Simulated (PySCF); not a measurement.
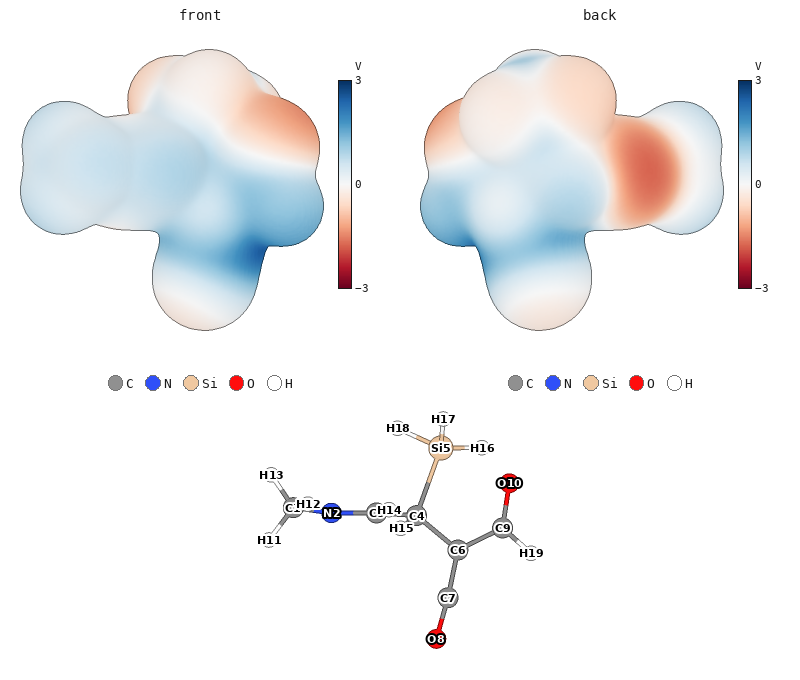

The picture shows: C6H9NO2Si. The electrostatic potential painted on the density surface at 0.002 e/bohr³, seen from the front and from behind; red is negative and blue positive. The bare structure is drawn below in the same view.

Geometry: GFN2-xTB.

Computed with PySCF 2.14.0, PBE0/pcSseg-1, SCF density, gas phase, non-relativistic.

```tsv
atom	x (Å)	y (Å)	z (Å)
C	3.0338	0.3732	-0.8351
N	1.9903	0.0192	0.0722
C	0.7904	0.0247	-0.2996
C	-0.3110	-0.2649	0.6389
Si	-1.0590	1.4480	1.1893
C	-1.3622	-1.1426	-0.0131
C	-1.0371	-2.4026	-0.1633
O	-0.6766	-3.4985	-0.2295
C	-2.5739	-0.5234	-0.4440
O	-2.8137	0.6498	-0.2314
H	3.7294	-0.4649	-0.8989
H	2.6740	0.6286	-1.8423
H	3.5757	1.2223	-0.4171
H	0.4837	0.2817	-1.3287
H	0.0999	-0.7474	1.5255
H	-2.1915	1.2459	2.0838
H	-1.1235	2.4257	0.1134
H	0.0551	1.8911	2.0541
H	-3.2935	-1.1565	-0.9817
```

Which sites attract a positive test charge, and which a negative one?

Answer. A positive charge is drawn to the negative regions and a negative charge to the positive ones. The most negative region (about −1.7 V) lies over N2, the most positive (about +2.3 V) over C7. N2 is a likely acceptor of a hydrogen bond.

The PBE0/pcSseg-1 NMR shielding run behind this (19 atoms in its input) took 89 s (wall time) on one thread of Intel Xeon Platinum 8259CL, with a peak memory of 1.1 GiB. The host was shared with other jobs.
